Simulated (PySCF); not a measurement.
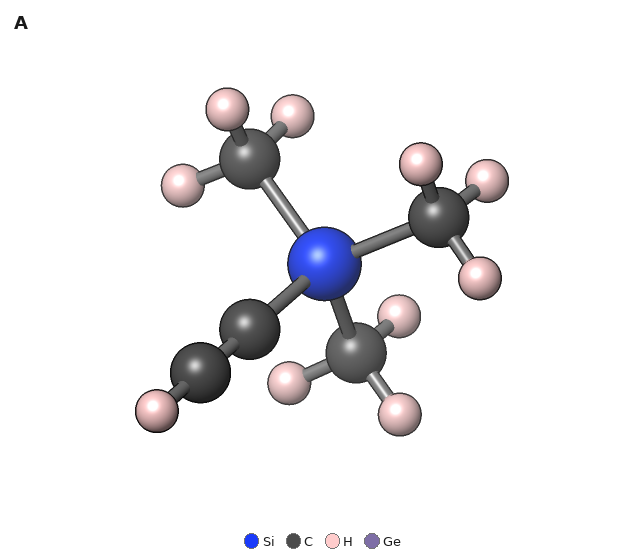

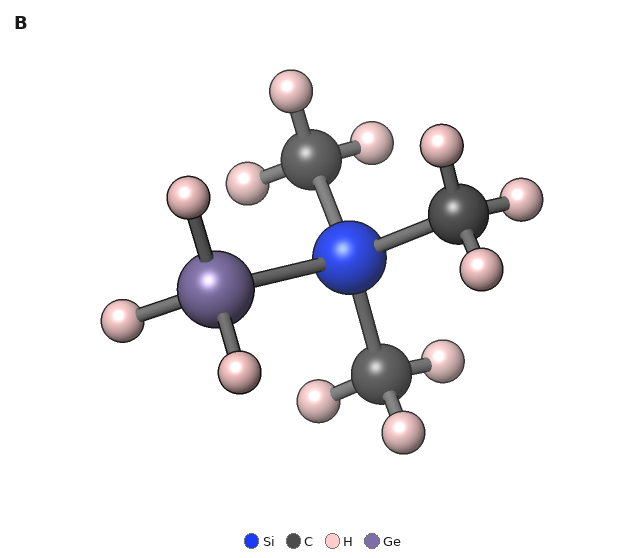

Two related species, optimised with PBE0-D3(BJ)/def2-SVP; properties computed with PySCF 2.14.0. Both: charge 0, singlet.

**Identify both.**

A is Si(CCH)Me3 (C#C[Si](C)(C)C), B is Si(GeH3)Me3.

Compare them. With CAM-B3LYP/def2-SVPD: dipole moment (D), HOMO–LUMO gap (eV), HOMO energy (Kohn–Sham orbital) (eV), lowest vertical singlet excitation (eV), mean static polarisability (bohr³). With PBE0-D3(BJ)/def2-SVP: mean Si–C length (Å).

| quantity | A | B |
| --- | --- | --- |
| dipole moment (D) | 0.42 | 1.42 |
| HOMO–LUMO gap (eV) | 10.35 | 9.65 |
| HOMO energy (Kohn–Sham orbital) (eV) | −9.21 | −8.75 |
| lowest vertical singlet excitation (eV) | 6.06 | 6.95 |
| mean static polarisability (bohr³) | 84.7 | 99.6 |
| mean Si–C length (Å) | 1.871 | 1.885 |

Each is one conformer, and no frequency run is at hand to confirm it as a minimum.

Wall times with 16 to 17 atoms in the input: TDDFT CAM-B3LYP/def2-SVPD (2 runs), 1.7 to 2.6 min each; PBE0-D3(BJ)/def2-SVP geometry optimisation (2 runs), 2.1 to 2.7 min each. They ran on one thread of Intel Xeon at 2.5 GHz. Each time covers all that its run computed. The hosts were shared, so the times are rough.
